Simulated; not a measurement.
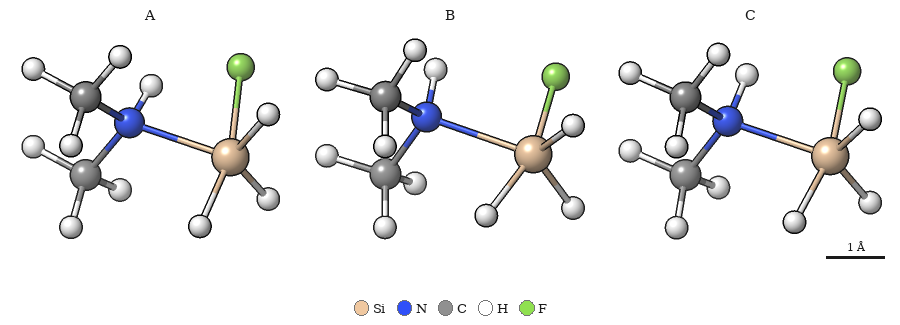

3 geometries from one relaxation of C2H10FNSi (started from a transition state, displaced along its imaginary mode), in shuffled order. The picture is a ball-and-stick view, seen from a free direction.

The calculation used an electronic-structure code, RKS PBE0-D4/def2-TZVP. Set-up: force threshold 0.005 eV/Å; at most 200 steps.

Question: Put them in the order of the run, from the start to the converged end.

Answer: A, C, B. They are steps 0, 2, 11, at +1.146 eV, +0.173 eV relative to the last. The largest move after the best rigid fit is that of an H atom, 0.44 Å. By element the largest moves are H 0.44 Å, F 0.33 Å, N 0.13 Å, Si 0.08 Å, C 0.02 Å. Among the contacts that change: F–Si 1.913 → 1.686 Å, H–N 0.873 → 1.015 Å, N–Si 1.914 → 2.029 Å, H–Si 1.557 → 1.539 Å. Among the angles between lasting bonds that change: Si–N–H 86.4° → 103.8°, N–Si–H 92.2° → 80.5°, N–Si–F 73.0° → 80.7°. After 10 accepted moves (11 points after the start) the energy has fallen by 1.146 eV. The largest force component goes from 9.4 to 0.0011 eV/Å. The line search rejected the trial step at point 10 of the run, counted from 0.

The PBE0-D4/def2-TZVP run behind this (15 atoms in its input) took 36 s (wall time) on 8 threads of AMD EPYC 7B13. Command: `dft run in.yaml --threads 8 --pin off --events-out ev --progress --plain --max-ram 19148MiB`. The host was shared, and the program was a development build.
